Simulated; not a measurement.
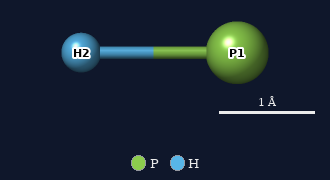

Figure 1. The structure (ball-and-stick view, seen on its broad side; atoms are numbered from 1 in the order of the input). Bond lengths as drawn: H–P 1.64 Å.

## Run report: PH, single-point calculation

The run: single-point calculation of PH, multiplicity 3, SMILES [PH]. Method and program: PBE/cc-pVTZ, UKS.

A bond length was changed on purpose from its optimised value.

### Input
```yaml
crystal:
  periodic: [false, false, false]
  atoms:
    - {symbol: P, position_ang: [-0.000000, -0.000000, -0.228820]}
    - {symbol: H, position_ang: [0.000000, 0.000000, 1.413680]}
basis:
  gaussian:
    orbitals: cc-pVTZ
magnetization:
  spin_polarized: true
  initial_magnetization: 2
hamiltonian:
  xc: {name: PBE}
accuracy: high
output: {orbitals: {seedname: orbitals}}
```

Hardware: 1 thread of Arm Neoverse V2, 24 GiB of memory available, shared host.

Launch command:
```bash
dft run molecule.yaml --threads 1 --pin off --max-ram 3480MiB --events-out events.jsonl --progress --plain --runs-dir runs
```

### What the program printed
```
Functional definition: PBE
  name "PBE"
  parameter kappa = 0.804
  parameter beta = 0.06672455060314922
  exchange = pbe_x(kappa = kappa, mu = beta*pi^2/3)
  correlation = pbe_c(beta = beta)
611 factors; integrals over basis functions are off by at most 3.8e-9 eV
mean field evaluation 1: about -9298.2843 eV, gradient 5.6e0 eV
mean field evaluation 2: about -9298.4240 eV, gradient 3.9e0 eV
mean field evaluation 4: about -9298.5628 eV, gradient 5.2e-1 eV
mean field evaluation 8: about -9298.5617 eV, gradient 4.2e-3 eV
mean field evaluation 16: about -9298.5617 eV, gradient 1.0e-6 eV
mean field -9298.56174606 eV, -341.7158413763 hartree, gradient 6.1e-8 eV, S^2 2.007280; 0 other end points of the search recorded, 0 dependent functions left out
reference -9298.56174833 eV, -341.7158414595 hartree; 9, 7 occupied and 39, 41 virtual orbitals, 611 factors
Total energy: -9298.56174833 eV, -341.7158414595 hartree
```

### Results in brief

```json
{"quantity": "outcome", "value": "converged"}
{"quantity": "total energy", "value": "−341.715841 hartree"}
{"quantity": "basis functions", "value": "48"}
{"quantity": "⟨S²⟩", "value": "2.007"}
{"quantity": "SCF solution under orbital rotations", "value": "stable"}
{"quantity": "HOMO (either spin)", "value": "−6.17 eV"}
{"quantity": "LUMO (either spin)", "value": "−3.92 eV"}
{"quantity": "wall time", "value": "1.1 s"}
{"quantity": "peak memory", "value": "0.1 GiB"}
```
